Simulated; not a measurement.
# Barriers and T(E) in SiC/Be2C/ZrN, part 4 of 6

Wanted: barrier heights, local density of states and T(E) for SiC/Be2C/ZrN. The semiconductor is SiC zinc blende(111), undoped, with its far face capped by hydrogen, and the metal is ZrN rock salt(111), with Be2C fluorite(111) between them (whole trilayers). After relaxation the nearest pair at the metal is Zr–Be at 2.57 Å, at a slant. The common net has a side of 3.079 Å, which strains the semiconductor by -0.6 %, the layer between by +0.6 % and the metal by -5.3 %, against typed lattice constants near PBE's. The first steps treat the bulk crystals alone.

PBE DFT, plane waves, PAW files (the session's first sound run).

So far. Step 4 (Relaxation): The largest force component on a free atom ends at 0.0100 eV/Å. At one or more of this run's solves the program warned of density in the dipole ramp over its bound, where dipole, forces and levels can be off.

**5. The contact's transmission, atomic planes in the barrier 6, gap between the electrodes 7.75 Å**

This step: PBE DFT, plane waves, PAW files; ballistic transmission by layer matching between semi-infinite leads.

System of this step: SiC/Be2C/ZrN. The cell holds 34 atoms: 9 C, 7 Si, 4 Be, 7 Zr, 6 N and 1 H. Its edges and angles: a = 3.079 Å, b = 3.079 Å, c = 55.324 Å, α = 90.0°, β = 90.0°, γ = 120.0°. Regions: left electrode, 14 atoms (7 C and 7 Si); barrier, 6 atoms (4 Be and 2 C); right electrode, 13 atoms (7 Zr and 6 N). Vacuum lies along c.

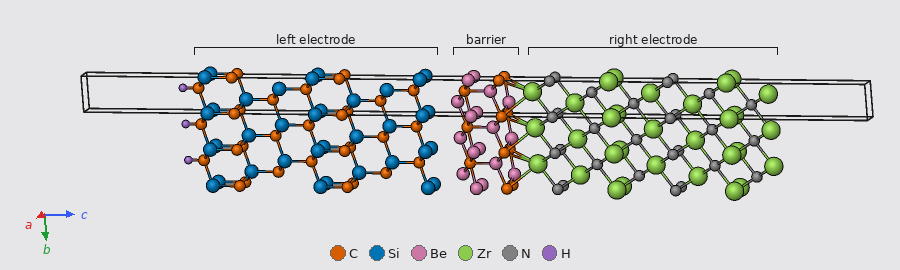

The cell of this step (carbon orange, silicon blue, beryllium pink, zirconium green, nitrogen grey, hydrogen purple). Bonds to atoms that aren't drawn are left out. 1×3×1 cells are drawn. Some periodic images of atoms are drawn too.

The semiconductor is one lead and the metal the other. The lead's open channels mark its band edges against the Fermi level.

Contents of input.yaml:

```yaml
crystal:
  lattice:
    - [3.079, 0.0, 0.0]
    - [-1.5395, 2.6664922183, 0.0]
    - [0.0, 0.0, 55.3238867503]
  atoms:
    - { symbol: C, position: [0.66666667, 0.33333333, 0.1464105376] }
    - { symbol: Si, position: [0.0, 0.0, 0.1579120368] }
    - { symbol: C, position: [0.0, 0.0, 0.1921712585] }
    - { symbol: Si, position: [0.33333333, 0.66666667, 0.2036727578] }
    - { symbol: C, position: [0.33333333, 0.66666667, 0.2379319795] }
    - { symbol: Si, position: [0.66666667, 0.33333333, 0.2494334787] }
    - { symbol: C, position: [0.66666667, 0.33333333, 0.2836927005] }
    - { symbol: Si, position: [0.0, 0.0, 0.2951941997] }
    - { symbol: C, position: [0.0, 0.0, 0.3294534214] }
    - { symbol: Si, position: [0.33333333, 0.66666667, 0.3409549207] }
    - { symbol: C, position: [0.33333333, 0.66666667, 0.3752141424] }
    - { symbol: Si, position: [0.66666667, 0.33333333, 0.3867156416] }
    - { symbol: C, position: [0.66666667, 0.33333333, 0.4210436566] }
    - { symbol: Si, position: [0.0, 0.0, 0.432397286] }
    - { symbol: Be, position: [0.33333333, 0.66666667, 0.4735306647] }
    - { symbol: C, position: [0.66666667, 0.33333333, 0.4859765192] }
    - { symbol: Be, position: [0.0, 0.0, 0.4940875445] }
    - { symbol: Be, position: [0.66666667, 0.33333333, 0.5188191958] }
    - { symbol: C, position: [0.0, 0.0, 0.5330914334] }
    - { symbol: Be, position: [0.33333333, 0.66666667, 0.5390136601] }
    - { symbol: Zr, position: [0.66666667, 0.33333333, 0.5725399928] }
    - { symbol: "N", position: [0.0, 0.0, 0.5977903772] }
    - { symbol: Zr, position: [0.33333333, 0.66666667, 0.6231592342] }
    - { symbol: "N", position: [0.66666667, 0.33333333, 0.6481905483] }
    - { symbol: Zr, position: [0.0, 0.0, 0.6732218624] }
    - { symbol: "N", position: [0.33333333, 0.66666667, 0.6982531765] }
    - { symbol: Zr, position: [0.66666667, 0.33333333, 0.7232844905] }
    - { symbol: "N", position: [0.0, 0.0, 0.7483158046] }
    - { symbol: Zr, position: [0.33333333, 0.66666667, 0.7733471187] }
    - { symbol: "N", position: [0.66666667, 0.33333333, 0.7983784327] }
    - { symbol: Zr, position: [0.0, 0.0, 0.8234097468] }
    - { symbol: "N", position: [0.33333333, 0.66666667, 0.8484410609] }
    - { symbol: Zr, position: [0.66666667, 0.33333333, 0.8734723749] }
    - { symbol: H, position: [0.66666667, 0.33333333, 0.1265276251] }
kpoints:
  mp_grid: { grid: [12, 12, 1] }
scf:
  occupations: { method: fermi_dirac, width: 0.1 }
  max_iter: 150
hamiltonian:
  xc: pbe
efield:
  axis: 3
  dipole_correction: true
output:
  transmission:
    kmesh: [18, 18]
    e_range: [-2.5, 2.5]
    de: 0.05
    leads: [[5, 7], [26, 28]]
  dos: { projected: true, e_range: [-6, 5], de: 0.05 }
  write_potential: true
  write_density: true
  volumetric_format: npy
  elf: true
```

Launch:

```sh
dft run input.yaml --threads 4 --pin off --max-ram 16384MiB --backend cpu --events-out ev --progress --plain --runs-dir out
```

Numbers of over 12 decimals in the logs are rounded to 6 here.

What it wrote:

```text
[...]
Crystal: 34 atoms, lattice volume = 454.216 Å³
Basis set: ecut = 420 eV, 8861 PW (Γ)
Bands: 128, of which v1, the nominal top of the filled ones, is band 94 counted from 1 (93 counted from 0)
Symmetry: 6 space group operations
[...]
k-points: 19 of 144 (time reversal used)
[...]
SCF iter   1: F=—  HF=-38708.280875 eV  |F-HF|=—  |Δ(HF+E_count)|=         —  Δρ=1.25e-2  dr2=8.63e1  ethr=1.77e-3  p=-0.189 e·Å  D=-7.53e-2 V/Å  ΔV_dip=4.17 eV  dr2_dipole=1.06e2  V_vac-E_F(+/−)=5.60/1.50 eV  ⟨swp⟩=9.7  Hψ=14083  notcnv=0  defer=103
[...]
SCF iter  14: F=-38707.604838 eV  HF=-38707.604838 eV  |F-HF|=5.71e-8  |Δ(HF+E_count)|=   1.51e-8  Δρ=1.50e-6  dr2=5.61e-8  ethr=5.35e-11  p=-0.055 e·Å  D=-2.21e-2 V/Å  ΔV_dip=1.22 eV  dr2_dipole=1.40e-8  V_vac-E_F(+/−)=4.48/3.28 eV  ⟨swp⟩=19.6  Hψ=10428  notcnv=0
[...]
SCF 1 converged in 14 iterations: F = -38707.604838 eV  dr2 = 5.61e-8
[...]
transmission: 168 of 1665 steps passed
transmission: 334 of 1665 steps passed
[...]
transmission: 1665 of 1665 steps passed
WARN: The output density's exchange-correlation potential varies sharply where the density is thin. Do not read a vacuum level from v_tot or v_xc, or from such a field of the output density. On a cell that repeats whose density bears no net charge and no dipole along the vacuum's axis use v_es (v_loc + v_h of the components); under efield.dipole_correction with no amplitude use v_es + v_field, which holds any externa [...]
SCF converged after 14 iterations
Free energy (F): -38707.604838 eV
[...]
Internal energy: -38707.377930 eV  (E = F + TS)
E sigma→0 (E₀):  -38707.491384 eV
Entropy (-TS):   -0.226908 eV (-6.674 meV/atom)
Fermi energy:    9.697399 eV
Dipole field:    D = -0.022004 V/Å  (p = -0.055234 e·Å, saw-weighted, corrected)
Work function:   Φ+ = 4.4781 eV (in doubt: plateau slope 1.7e-1 eV/Å)   Φ− = 3.2863 eV
[...]
--- Band table (eV; the first three rows and the last of 19) ---
  k-point 0: bands = [... 90 lower, 9.0507, 9.4253, 9.7813, 9.7813, 9.9501, 10.1359, 10.1359, 10.1603, ... 30 higher]
  k-point 1: bands = [... 90 lower, 9.0003, 9.3245, 9.6619, 9.8835, 9.9705, 10.0683, 10.2246, 10.2807, ... 30 higher]
  k-point 2: bands = [... 90 lower, 8.6507, 9.0282, 9.4567, 9.7855, 10.0015, 10.2701, 10.3952, 10.5291, ... 30 higher]
  k-point 18: bands = [... 90 lower, 9.5442, 9.6781, 10.7456, 10.7466, 10.7734, 10.8075, 10.8825, 10.9497, ... 30 higher]
--- Transmission ---
  basis      : 73 plane waves across, 45 finite elements along
  points     : 37, standing for a mesh of 18 x 18
  energies   : 101 from -2.500000 to 2.500000 eV about the Fermi level, 0.050000 eV apart; the leads are filled to 0.000000 eV, and channels, transmission and decay are at 0.000000 eV
  crystal 0  : C1Si1, at the sites [5, 7], period 2.5317 Å, over 17.72 Å; its Hamiltonian steps by up to 2.5 meV
    offset         : up to 0.0000 Å between an atom of the period and one for which it stands
    channels       : 0.000000e0 a spin
    conductance    : none, the energies end too early or step too widely for 300 K: set another output.transmission.e_range or a lower de, or, where they end at an eighth of basis.ecutwfc, a higher one
    slowest decay  : 0.1699 /Å at (0.5000, 0.0000)
  crystal 1  : Zr1N1, at the sites [26, 28], period 2.7697 Å, over 15.23 Å; its Hamiltonian steps by up to 53.5 meV: too much for a lead, lay more layers or, if its atoms are ordered, name the step of that order
[...]
channels       : 1.074074e0 a spin
[...]
slowest decay  : 0.0606 /Å at (0.3333, 0.2778)
  junction   : crystal 0 to crystal 1, 16.96 to 39.83 Å
    transmission   : 0.000000e0 a spin
[...]
```

Run time: 3.2 min. Hardware: 4 threads of Arm Neoverse V1, shared host; peak memory 2.3 GiB.

Numbers from this step:

```yaml
free_energy: -38707.6048 eV
fermi_energy: 9.697 eV
level_to_which_the_leads_are_filled: 0 eV from the Fermi level
transmission_at_the_fermi_level_a_spin_zone_mean: 0
channels_of_the_lower_lead: 0
channels_of_the_upper_lead: 1.074
potential_step_in_the_lower_lead: 2.5 meV
potential_step_in_the_upper_lead: 53.5 meV
```

One spin. Transmission, zone mean against energy, zero at the Fermi level:

```
energy (eV)  transmission, zone mean
     -2.450                   0.0273
     -2.400                   0.0225
     -2.200                  0.00685
     -2.050                   0.0233
     -2.000                   0.0186
     -1.800                  0.00593
     -1.600                   0.0175
     -1.500                   0.0209
     -1.400                   0.0193
     -1.200                  0.00784
     -1.000                  0.00117
     -0.800                        0
     -0.600                        0
     -0.400                        0
     -0.200                        0
      0.000                        0
      0.200                        0
      0.400                        0
      0.600                  0.00202
      0.800                  0.00668
      1.000                   0.0139
      1.200                   0.0217
      1.400                   0.0313
      1.600                   0.0470
      1.800                   0.0710
      2.000                   0.0979
      2.200                    0.112
      2.350                    0.131
      2.400                    0.129
```

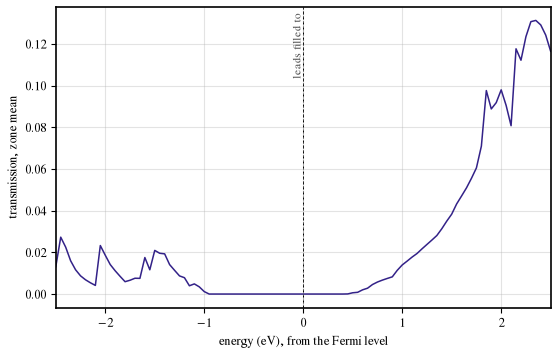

Transmission, zone mean, plotted against energy.

One spin. Open channels, zone mean against energy, zero at the Fermi level:

```
energy (eV)  lower lead  upper lead
    -2.5000        1.48       0.201
    -2.2500        1.34        0.25
    -2.0000        1.10       0.417
    -1.7500       0.769       0.454
    -1.5000       0.472       0.583
    -1.2500       0.306       0.698
    -1.0000      0.0833       0.790
    -0.7500           0       0.957
    -0.5000           0        1.03
    -0.2500           0        1.05
     0.0000           0        1.07
     0.2500           0        1.35
     0.5000     0.00926        1.44
     0.7500      0.0648        1.57
     1.0000       0.120        1.57
     1.2500       0.176        1.54
     1.5000       0.213        1.67
     1.7500       0.306        1.61
     2.0000       0.361        1.70
     2.2500       0.509        1.85
     2.5000       0.602        1.74
```

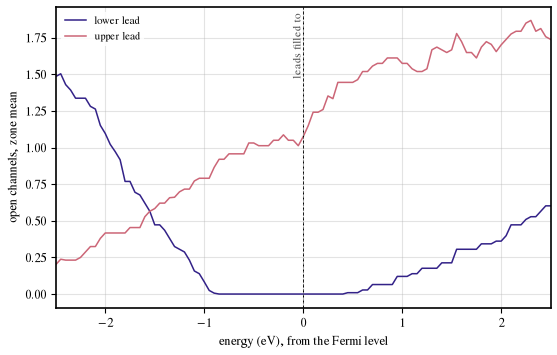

Open channels, zone mean, plotted against energy.

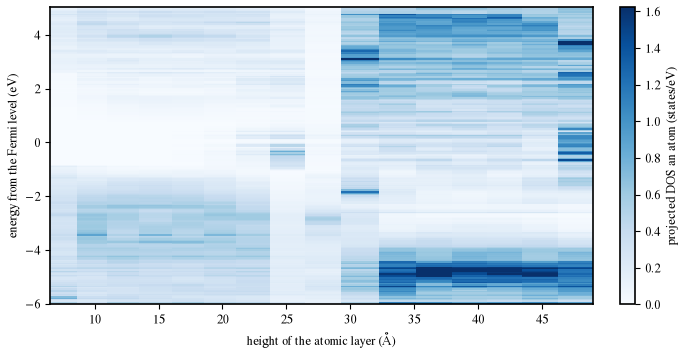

Projected DOS an atom over height of the atomic layer and energy from the Fermi level. Layers: H C Si C Si C Si C Si C Si C Si C Si Be BeC Be BeC Zr N Zr N Zr N Zr N Zr N Zr N Zr; projections on atoms miss part of the total, and the computed bands can run out at the top of the range; a column is the mean of 2 neighbouring layers, the last of those left over.

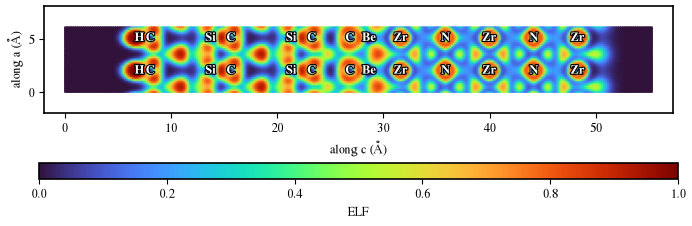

ELF in the ca plane at fractional y = 0.333, with atoms of C and Si and Be and Zr and N and H within 0.2 Å of it. It is the smooth field of the valence electrons, not physical close to the nuclei.

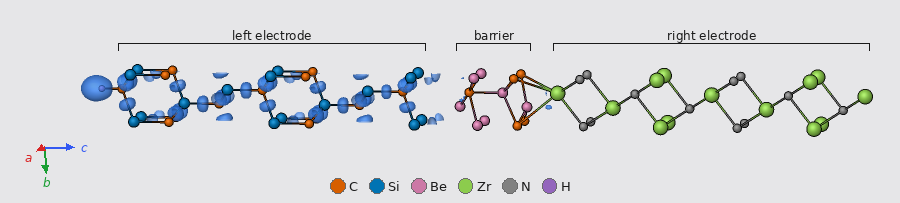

Surface of ELF = 0.85. Bonds to atoms that aren't drawn are left out.

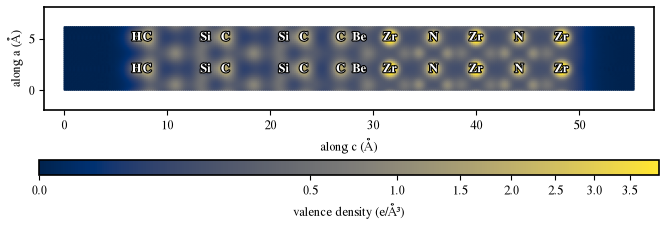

Valence density in the ca plane at fractional y = 0.333, with atoms of C and Si and Be and Zr and N and H within 0.2 Å of it. It is the smooth field of the valence electrons, not physical close to the nuclei. The colour scale is stretched toward low values.

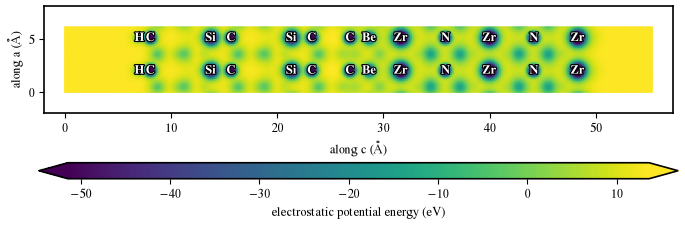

Electrostatic potential energy in the ca plane at fractional y = 0.333, with atoms of C and Si and Be and Zr and N and H within 0.2 Å of it. With pseudopotentials it is smooth inside the atoms' cores, unlike the true potential.

The semiconductor's channels close between -0.90 and +0.45 eV. In the worse lead the potential repeats within 54 meV, which the program flags as too much for a lead, so the metal lead, which has this step, is on the short side. At one or more of this run's solves the program warned of density in the dipole ramp over its bound, where dipole, forces and levels can be off.

(Continued in part 5 of 6.)

[Logs are printed without paths, hosts, clocks, repeated set-up lines and the standing remarks that a program may print on its own settings, such as how far it seeks lower states.]

[Hosts, paths, dates, database ids (printed as entryN), source tags and the programs' standing remarks are cut or masked in the printed files.]
